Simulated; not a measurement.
# Single-point calculation, with input and output: NbSi

System: NbSi (Pm-3m, 2 atoms in the cell).
Method: DFT, LDA, plane waves, PAW.

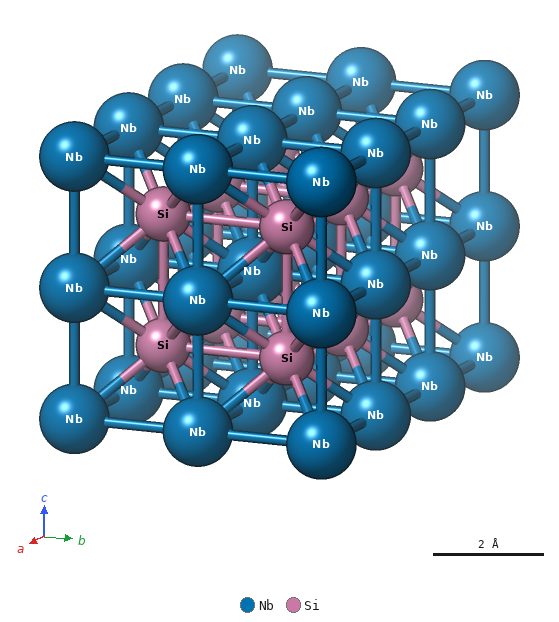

**Figure 1.** The structure as given in the input (ball-and-stick view of the cell of the calculation, repeated 3 × 2 × 2, seen slightly off an axis). An atom can appear more than once, as a periodic image. Near neighbours in the periodic cell (some may lie outside the picture): Nb has 6 Nb at 2.47 Å and 8 Si at 2.14 Å; Si has 8 Nb at 2.14 Å and 6 Si at 2.47 Å.

**The input**
```yaml
crystal:
  lattice:
    - [2.4684058368, 0.0, 0.0]
    - [0.0, 2.4684058368, 0.0]
    - [0.0, 0.0, 2.4684058368]
  atoms:
    - { symbol: Nb, position: [0.0, 0.0, 0.0] }
    - { symbol: Si, position: [0.5, 0.5, 0.5] }
kpoints:
  mp_grid: { grid: [14, 14, 14] }
scf:
  occupations: { method: fermi_dirac, width: 0.1 }
  max_iter: 80
hamiltonian:
  xc: lda
  pseudopotentials: { kind: paw }
output:
  forces: true
  stress: true
  eigenvalues: true
  populations: true
magnetization:
  spin_polarized: "yes please"
```

Run on 1 thread of AMD EPYC (Zen 5), 32 GiB of memory available, shared host.

Run as:
```bash
dft run input.yaml --threads 1 --pin off --max-ram 2048MiB --backend cpu --events-out ev --progress --plain --runs-dir out
```

**The program's output**
```
Error: YAML parse error: error: line 23 column 19: invalid boolean (strict mode expects true/false)
  --> <input>:23:19
   |
21 |   populations: true
22 | magnetization:
23 |   spin_polarized: "yes please"
   |                   ^ invalid boolean (strict mode expects true/false)
```

**Outcome**

| quantity | value |
| --- | --- |
| outcome | refused by the program |
| space group (tolerance 0.01 Å) | Pm-3m (221) |

This input holds a deliberate fault: a value of the wrong type (`magnetization.spin_polarized`). The program refused the input: “YAML parse error: error: line 23 column 19: invalid boolean (strict mode expects true/false) --> <input>:23:19 | 21 | populations: true 22 | magnetization: 23 | spin_polarized: "yes please" | ^ invalid boolean (strict mode expects true/false)”

The run behind this (2 atoms in its input) lasted 0.02 s of wall time on one thread of AMD EPYC 9R45 (Zen 5). The machine was shared, so the time is rough. The program was a development build.
